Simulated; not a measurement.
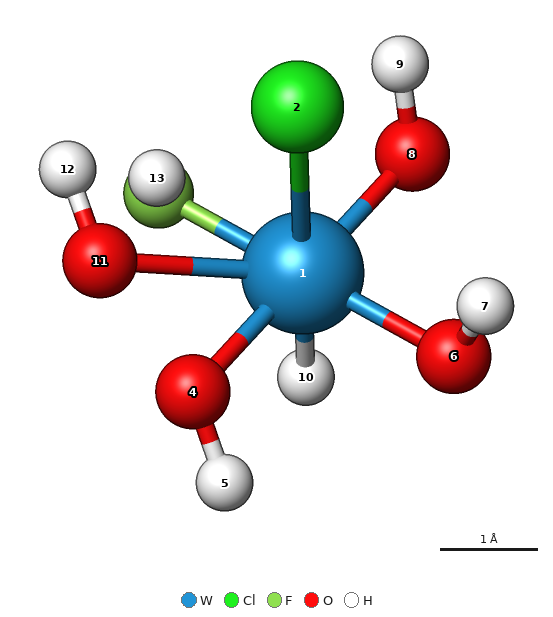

Fig. 1: The structure as given in the input (ball-and-stick view, seen at a tilt; atoms are numbered from 1 in the order of the input). Sticks mark near contacts. Bond lengths as drawn: Cl–W 2.74 Å, F–W 1.85 Å, H–O 1.01 Å, H–W 1.72 Å and O–W 1.94 to 2.24 Å.

## WH₆ClO₄F: geometry relaxation (part 1 of 2)

WH₆ClO₄F, computed with RHF/def2-SVP.

The input holds or restrains some coordinates. It belongs to a series of runs on one base structure; here: pulled along the bonds that form and break, towards end B. Figures and captions count atoms from 1; the log counts them from 0 in places.

**The program's output**
```
The last accepted step is kept in [file] (removed where the run ends without a failure and the disk answers)
Engine: dft, aarch64-unknown-linux-gnu
Functional definition: HF
  exchange = exact_x
  correlation = 0
1557 factors; integrals over basis functions are off by at most 3.6e-4 eV
mean field evaluation 1: about -25221.9621 eV, gradient 8.8e1 eV
mean field evaluation 2: about -25222.3299 eV, gradient 8.8e1 eV
mean field evaluation 4: about -25236.4614 eV, gradient 2.6e1 eV
mean field evaluation 8: about -25237.9024 eV, gradient 1.1e0 eV
mean field evaluation 16: about -25237.9646 eV, gradient 5.5e-5 eV
mean field evaluation 32: about -25230.4243 eV, gradient 7.8e0 eV
mean field -25237.96458198 eV, -927.4780914811 hartree, gradient 5.5e-5 eV, S^2 0.000000; 0 other end points of the search recorded, 0 dependent functions left out
the calculation of the forces begins
reference -25237.96458198 eV, -927.4780914811 hartree; 39, 39 occupied and 111, 111 virtual orbitals, 1557 factors
relax step   1: F+E_penalty+E_count = -25237.96458198 eV  Δ(F+E_penalty+E_count) = +0.000e0 eV  max|allowed force component| = 1.675e1 eV/Å  E_restraint = 24.50672871 eV  max|allowed force component, restraints' pulls added| = 2.482e1 eV/Å  Δτ_max = 0.0000 Å  (87 SCF iters, accepted)
  distance W 0 - O 10 = 2.2400 Å
  distance H 12 - Cl 1 = 1.7078 Å
  distance W 0 - Cl 1 = 2.7400 Å
  distance H 12 - O 10 = 1.3691 Å
these checks for a lower state are left out or cut short: starts, cluster_reference, orbital_swaps, neighbouring_geometries, increment
1557 factors; integrals over basis functions are off by at most 2.4e-4 eV
mean field -25240.62967159 eV, -927.5760317177 hartree, gradient 2.4e-5 eV, S^2 0.000000; 0 other end points of the search recorded, 0 dependent functions left out
[... from here on the field's lines of each further geometry are left out, up to the last ...]
relax step   2: F+E_penalty+E_count = -25240.62967159 eV  Δ(F+E_penalty+E_count) = -2.665e0 eV  max|allowed force component| = 9.984e0 eV/Å  E_restraint = 12.10294851 eV  max|allowed force component, restraints' pulls added| = 1.958e1 eV/Å  Δτ_max = 0.1947 Å  (52 SCF iters, accepted)
relax step   3: F+E_penalty+E_count = -25242.18824205 eV  Δ(F+E_penalty+E_count) = -1.559e0 eV  max|allowed force component| = 7.101e0 eV/Å  E_restraint = 4.73323000 eV  max|allowed force component, restraints' pulls added| = 1.144e1 eV/Å  Δτ_max = 0.1949 Å  (51 SCF iters, accepted)
relax step   4: F+E_penalty+E_count = -25244.40817503 eV  Δ(F+E_penalty+E_count) = -2.220e0 eV  max|allowed force component| = 4.139e0 eV/Å  E_restraint = 0.90687704 eV  max|allowed force component, restraints' pulls added| = 5.907e0 eV/Å  Δτ_max = 0.1947 Å  (49 SCF iters, accepted)
relax step   5: F+E_penalty+E_count = -25246.60570907 eV  Δ(F+E_penalty+E_count) = -2.198e0 eV  max|allowed force component| = 3.106e0 eV/Å  E_restraint = 0.07909914 eV  max|allowed force component, restraints' pulls added| = 3.106e0 eV/Å  Δτ_max = 0.1946 Å  (47 SCF iters, accepted)
relax step   6: F+E_penalty+E_count = -25247.55742483 eV  Δ(F+E_penalty+E_count) = -9.517e-1 eV  max|allowed force component| = 3.233e0 eV/Å  E_restraint = 0.02134440 eV  max|allowed force component, restraints' pulls added| = 3.233e0 eV/Å  Δτ_max = 0.1954 Å  (48 SCF iters, accepted)
relax step   7: F+E_penalty+E_count = -25248.42619680 eV  Δ(F+E_penalty+E_count) = -8.688e-1 eV  max|allowed force component| = 2.240e0 eV/Å  E_restraint = 0.01674777 eV  max|allowed force component, restraints' pulls added| = 2.240e0 eV/Å  Δτ_max = 0.1943 Å  (48 SCF iters, accepted)
relax step   8: F+E_penalty+E_count = -25248.90576848 eV  Δ(F+E_penalty+E_count) = -4.796e-1 eV  max|allowed force component| = 1.639e0 eV/Å  E_restraint = 0.03289950 eV  max|allowed force component, restraints' pulls added| = 1.639e0 eV/Å  Δτ_max = 0.1945 Å  (49 SCF iters, accepted)
relax step   9: F+E_penalty+E_count = -25249.11410424 eV  Δ(F+E_penalty+E_count) = -2.083e-1 eV  max|allowed force component| = 1.290e0 eV/Å  E_restraint = 0.03820922 eV  max|allowed force component, restraints' pulls added| = 8.549e-1 eV/Å  Δτ_max = 0.2000 Å  (43 SCF iters, accepted)
relax step  10: F+E_penalty+E_count = -25249.16526782 eV  Δ(F+E_penalty+E_count) = -5.116e-2 eV  max|allowed force component| = 1.762e0 eV/Å  E_restraint = 0.01448800 eV  max|allowed force component, restraints' pulls added| = 1.622e0 eV/Å  Δτ_max = 0.1945 Å  (44 SCF iters, accepted)
relax step  11: F+E_penalty+E_count = -25249.28327407 eV  Δ(F+E_penalty+E_count) = -1.180e-1 eV  max|allowed force component| = 1.199e0 eV/Å  E_restraint = 0.03254551 eV  max|allowed force component, restraints' pulls added| = 4.824e-1 eV/Å  Δτ_max = 0.2000 Å  (43 SCF iters, accepted)
relax step  12: F+E_penalty+E_count = -25249.33716115 eV  Δ(F+E_penalty+E_count) = -5.389e-2 eV  max|allowed force component| = 9.953e-1 eV/Å  E_restraint = 0.04820353 eV  max|allowed force component, restraints' pulls added| = 9.801e-1 eV/Å  Δτ_max = 0.2000 Å  (42 SCF iters, accepted)
relax step  13: F+E_penalty+E_count = -25249.36505612 eV  Δ(F+E_penalty+E_count) = -2.789e-2 eV  max|allowed force component| = 9.386e-1 eV/Å  E_restraint = 0.05597225 eV  max|allowed force component, restraints' pulls added| = 7.514e-1 eV/Å  Δτ_max = 0.1523 Å  (43 SCF iters, accepted)
relax step  14: F+E_penalty+E_count = -25249.37296621 eV  Δ(F+E_penalty+E_count) = -7.910e-3 eV  max|allowed force component| = 1.057e0 eV/Å  E_restraint = 0.04530686 eV  max|allowed force component, restraints' pulls added| = 3.024e-1 eV/Å  Δτ_max = 0.0657 Å  (44 SCF iters, accepted)
relax step  15: F+E_penalty+E_count = -25249.38675744 eV  Δ(F+E_penalty+E_count) = -1.379e-2 eV  max|allowed force component| = 1.080e0 eV/Å  E_restraint = 0.04363579 eV  max|allowed force component, restraints' pulls added| = 3.702e-1 eV/Å  Δτ_max = 0.1544 Å  (43 SCF iters, accepted)
relax step  16: F+E_penalty+E_count = -25249.39335653 eV  Δ(F+E_penalty+E_count) = -6.599e-3 eV  max|allowed force component| = 1.127e0 eV/Å  E_restraint = 0.04203315 eV  max|allowed force component, restraints' pulls added| = 3.524e-1 eV/Å  Δτ_max = 0.1040 Å  (43 SCF iters, accepted)
relax step  17: F+E_penalty+E_count = -25249.39951387 eV  Δ(F+E_penalty+E_count) = -6.157e-3 eV  max|allowed force component| = 1.102e0 eV/Å  E_restraint = 0.04322523 eV  max|allowed force component, restraints' pulls added| = 3.290e-1 eV/Å  Δτ_max = 0.0618 Å  (42 SCF iters, accepted)
the calculation of the forces begins
reference -25249.40291612 eV, -927.8984425073 hartree; 39, 39 occupied and 111, 111 virtual orbitals, 1558 factors
relax step  18: F+E_penalty+E_count = -25249.40291612 eV  Δ(F+E_penalty+E_count) = -3.402e-3 eV  max|allowed force component| = 1.082e0 eV/Å  E_restraint = 0.04414480 eV  max|allowed force component, restraints' pulls added| = 1.009e-1 eV/Å  Δτ_max = 0.0461 Å  (42 SCF iters, accepted)
  distance W 0 - O 10 = 1.9218 Å
  distance H 12 - Cl 1 = 1.3225 Å
  distance W 0 - Cl 1 = 3.6086 Å
  distance H 12 - O 10 = 2.2076 Å
1558 factors; integrals over basis functions are off by at most 7.5e-4 eV
mean field evaluation 224: about -25249.2187 eV, gradient 7.2e0 eV
```

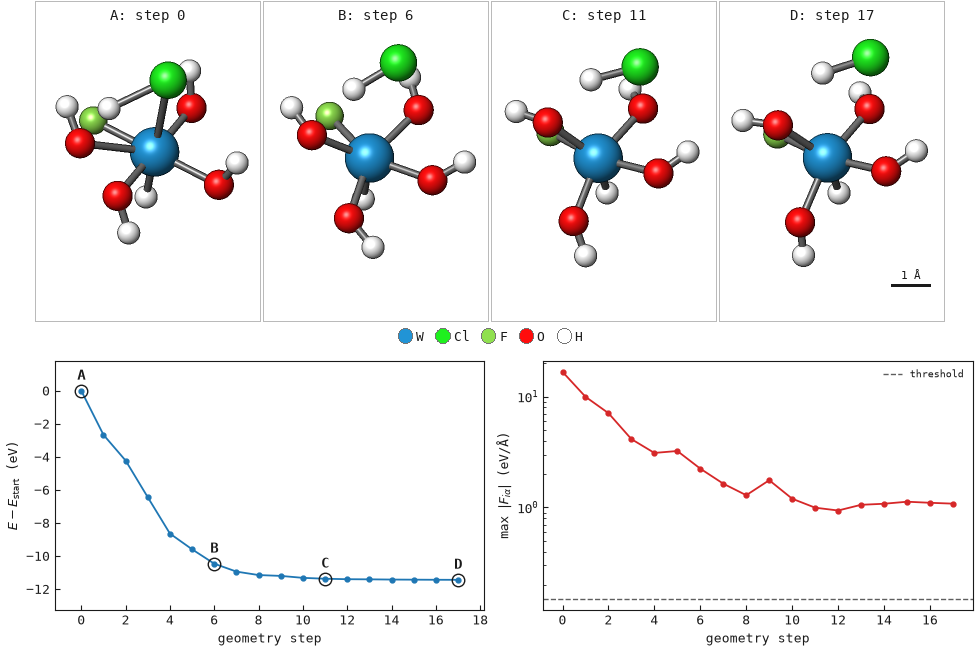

Fig. 2: Frames of the restrained relaxation (ball-and-stick view, seen at a tilt) above the curves, on which the letters mark them (the first geometry is step 0 here and step 1 in the log).

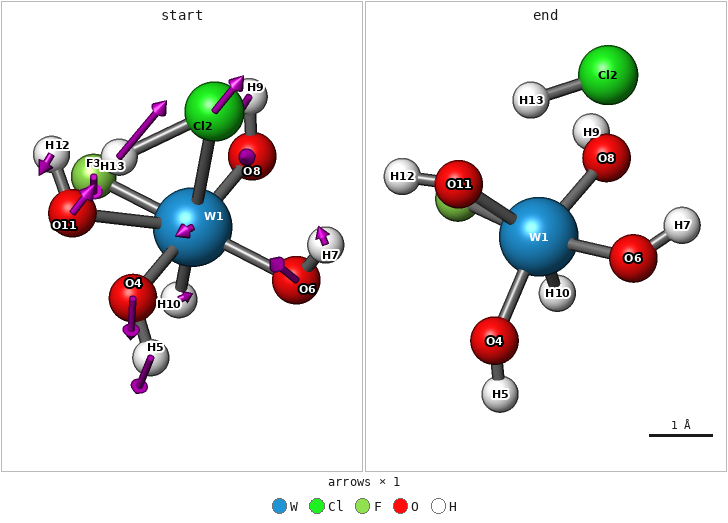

Fig. 3: Before (left) and after (right) the restrained relaxation, at one scale (ball-and-stick view, seen at a tilt). The pink arrows give the displacements, at true length. The largest move after the best rigid fit is that of H13, 1.43 Å. Largest moves by element: H 1.43 Å, O 0.95 Å, Cl 0.86 Å, F 0.75 Å, W 0.36 Å. Among the contacts that change: W1–Cl2 2.740 → 3.609 Å, Cl2–H13 1.708 → 1.322 Å, W1–O11 2.240 → 1.922 Å, W1–O6 1.940 → 1.851 Å. New bonds form: Cl2–H13 (1.71 → 1.32 Å). Bonds break: W1–Cl2 (2.74 → 3.61 Å). Among the angles that change: O4–W1–O11 46.8° → 89.9°, H10–W1–O11 108.4° → 148.1°, F3–W1–O11 48.9° → 79.1°. After 17 geometry steps the energy has fallen by 11.438 eV. Largest force component: 17 eV/Å at the start, 1.1 eV/Å at the end. (Atoms are counted from 1 in the order of the input.)

```
mean field -25249.40291612 eV, -927.8984425073 hartree, gradient 1.9e-5 eV, S^2 0.000000; 1 other end points of the search recorded, 0 dependent functions left out
the calculation of the forces begins
reference -25249.40291612 eV, -927.8984425073 hartree; 39, 39 occupied and 111, 111 virtual orbitals, 1558 factors
Total energy: -25249.40291612 eV, -927.8984425073 hartree
Atom 0 at     0.124771     0.323338    -0.030185 Å, force     0.384483     0.385766    -0.258413 eV/Å
Atom 1 at    -0.175486    -0.263890     3.517598 Å, force     0.915653     1.016435     0.173681 eV/Å
Atom 2 at     1.816508    -0.250359    -0.760181 Å, force    -0.046352     0.019533     0.021332 eV/Å
Atom 3 at    -0.119504     1.925221    -0.961519 Å, force    -0.035298     0.040902    -0.067685 eV/Å
Atom 4 at    -0.496676     2.131848    -1.803735 Å, force     0.045555    -0.031237     0.100856 eV/Å
Atom 5 at    -1.573011     0.445386     0.696884 Å, force    -0.002939    -0.076513     0.069124 eV/Å
Atom 6 at    -2.022055    -0.199672     1.230282 Å, force     0.029197     0.086475    -0.059968 eV/Å
Atom 7 at    -0.042100    -1.507305     0.377486 Å, force    -0.005756    -0.045712    -0.000107 eV/Å
Atom 8 at     0.548184    -2.164476     0.035396 Å, force     0.004185    -0.001540    -0.008531 eV/Å
Atom 9 at    -0.227573    -0.191182    -1.587528 Å, force     0.017981    -0.048299     0.000267 eV/Å
Atom 10 at     1.351198     1.204143     1.158592 Å, force    -0.400553    -0.270878    -0.234573 eV/Å
Atom 11 at     2.245404     1.411100     0.923281 Å, force     0.020540     0.007362    -0.005113 eV/Å
Atom 12 at     0.664340     0.705948     3.196629 Å, force    -0.926696    -1.082293     0.269131 eV/Å
Dipole moment:    -0.113501     0.039117    -0.181556 e Å
```

**Trajectory as extended XYZ (Å, eV, eV/Å), 18 frames, from step=1 to step=18**
```
13
Properties=species:S:1:pos:R:3:forces:R:3 step=1 energy=-25237.96458
W     0.0000    0.0000    0.0000    0.4883   3.3470   0.2284
Cl    0.0000    0.0000    2.7400    0.3831   0.1868  -0.6482
F     1.8500    0.0000    0.0000    2.9192 -12.6440  -6.5660
O     0.0000    1.9400    0.0000  -11.8693   1.4975  -8.9100
H    -0.6343    2.2771   -0.7100    0.6881  -0.2980   2.0049
O    -1.9400    0.0000    0.0000    1.4833  -0.2942   2.9969
H    -2.2771   -0.1263    0.9437    0.3228   0.3002  -2.6904
O     0.0000   -1.9400    0.0000    1.1535   1.1281   2.9343
H     0.3816   -2.2771    0.8723   -0.8939   0.3441  -2.5771
H     0.0000    0.0000   -1.7200   -0.0151   0.1046   0.9156
O     1.4721    1.5335    0.7063    5.5236   2.8506  16.7530
H     2.2027    1.0805    1.2365   -0.0010   1.6703  -1.9739
H     1.0390    1.0824    1.9242   -0.1826   1.8070  -2.4676
13
Properties=species:S:1:pos:R:3:forces:R:3 step=2 energy=-25240.62967
W     0.0509    0.0680   -0.1337    0.9084   2.0921   4.0144
Cl    0.0382    0.0374    2.9025    1.4645   1.4482  -1.5084
F     1.8854   -0.1126   -0.0644    1.9621  -8.6162  -4.1598
O    -0.0763    1.9531   -0.0619   -7.0663   0.5734  -5.2371
H    -0.6585    2.2883   -0.7209   -1.4390   0.7723  -0.0618
O    -1.9133    0.0016    0.0147    2.2201  -0.1136   2.0942
H    -2.2740   -0.1248    0.9268    0.2531   0.1502  -2.0116
O     0.0074   -1.9119    0.0154    0.6304   2.0665   2.1519
H     0.3774   -2.2747    0.8562   -0.5517   0.2341  -1.9191
H     0.0004    0.0020   -1.7224    0.1646   0.3485  -1.7399
O     1.4981    1.5415    0.6851    3.3604   0.2198   9.9839
H     2.2097    1.0918    1.2145   -0.4646   1.2557  -1.8226
H     0.9486    1.0104    2.0809   -1.4420  -0.4310   0.2159
13
Properties=species:S:1:pos:R:3:forces:R:3 step=3 energy=-25242.18824
W     0.1078    0.1314   -0.1899    0.6894   0.3414   4.7589
Cl    0.0675    0.0674    3.0208    1.4464   1.5081  -1.4616
F     1.9110   -0.2009   -0.1030    1.7358  -7.1008  -3.0066
O    -0.1319    1.9626   -0.1032   -4.3415   0.6751  -2.7321
H    -0.6923    2.3033   -0.7357   -2.7223   1.3599  -1.3502
O    -1.8775    0.0021    0.0324    2.6771   0.2571   1.1746
H    -2.2722   -0.1243    0.9093    0.1655  -0.0120  -1.2726
O     0.0106   -1.8774    0.0350    0.2496   2.6098   1.3399
H     0.3742   -2.2738    0.8394   -0.1915   0.0547  -1.1952
H     0.0044    0.0089   -1.7539    0.2794   0.4534  -2.3476
O     1.5297    1.5335    0.6133    2.0483   0.0189   6.4433
H     2.2018    1.1042    1.1914   -0.5222   0.8469  -1.7953
H     0.8609    0.9331    2.2369   -1.5140  -1.0126   1.4446
13
Properties=species:S:1:pos:R:3:forces:R:3 step=4 energy=-25244.40818
W     0.1909    0.1873   -0.2146   -0.5779  -1.2705   3.3260
Cl    0.0794    0.0810    3.1829    0.6281   0.6353  -0.6999
F     1.9521   -0.3551   -0.1533    1.1412  -4.1391  -1.6769
O    -0.2058    1.9835   -0.1388   -3.7430   1.7672  -3.1966
H    -0.7916    2.3450   -0.7891   -1.0648   0.0853   0.3780
O    -1.7951    0.0197    0.0502    2.3077   0.4091   0.9591
H    -2.2642   -0.1287    0.8847    0.5123  -0.0472  -1.2265
O     0.0081   -1.8047    0.0610    0.1196   2.2463   1.1713
H     0.3770   -2.2736    0.8177   -0.0765   0.2133  -1.0659
H     0.0199    0.0286   -1.8122    0.4679   0.5643  -1.3406
O     1.5479    1.5000    0.5533    0.6106  -0.1166   3.4723
H     2.1899    1.1101    1.1434    0.3238  -0.0371  -1.0520
H     0.7856    0.8770    2.4075   -0.6489  -0.3102   0.9518
13
Properties=species:S:1:pos:R:3:forces:R:3 step=5 energy=-25246.60571
W     0.2297    0.2034   -0.1854   -0.8008   0.2175   0.2712
Cl    0.0668    0.0728    3.3442    0.7549   0.8648  -0.8602
F     1.9609   -0.5334   -0.2308    0.6606  -1.4642  -0.9289
O    -0.3203    2.0178   -0.2625    1.7385  -0.7499   0.0467
H    -0.9506    2.3258   -0.8210   -3.1059   1.0593  -1.7757
O    -1.6649    0.0764    0.0799    0.9973   0.5423  -0.0090
H    -2.1996   -0.1515    0.8188   -0.2281  -0.5217   0.0458
O    -0.0420   -1.6789    0.1448   -0.3245   0.6227   0.9559
H     0.4126   -2.2499    0.7570    0.2515   0.1097  -0.6969
H     0.0967    0.1107   -1.8611    0.4541   0.2797   0.2603
O     1.5194    1.4357    0.5775    0.5620  -0.5167   2.6223
H     2.2438    1.0406    1.0687   -0.2141   0.1533  -1.0071
H     0.7415    0.9004    2.5628   -0.7456  -0.5967   1.0755
13
Properties=species:S:1:pos:R:3:forces:R:3 step=6 energy=-25247.55742
W     0.2388    0.2182   -0.1692    0.1690   1.1555  -0.1786
Cl    0.0510    0.0480    3.4120    0.8942   1.2142  -0.9008
F     1.9575   -0.6199   -0.3253   -0.0001  -0.3011  -0.6495
O    -0.2978    2.0408   -0.3885   -2.9230   1.0058  -3.2332
H    -1.1281    2.3484   -0.8997    2.6969  -1.3267   2.0942
O    -1.6158    0.1409    0.1086   -1.1814   0.2188   1.2954
H    -2.1932   -0.2172    0.7993    0.9346  -0.0830  -1.1920
O    -0.1009   -1.6053    0.2411    0.3608  -0.9422   1.3219
H     0.4767   -2.2428    0.6865   -0.3426   0.8703  -1.0440
H     0.1669    0.1533   -1.8473    0.2838  -0.0767   0.2662
O     1.5169    1.3816    0.6890   -0.5065  -0.4951   1.3862
H     2.3049    0.9709    0.9994    0.4827  -0.2384  -0.2505
H     0.7170    0.9530    2.6871   -0.8683  -1.0013   1.0848
```

The run behind this (13 atoms in its input) took 46 s of wall time on 4 threads of Arm Neoverse V1, with a peak memory of 0.45 GiB. Command: `dft run input.yaml --threads 4 --pin off --max-ram 5120MiB --backend cpu --events-out ev --progress --plain --runs-dir out`. The host was shared, so the time is rough. The program was a development build.
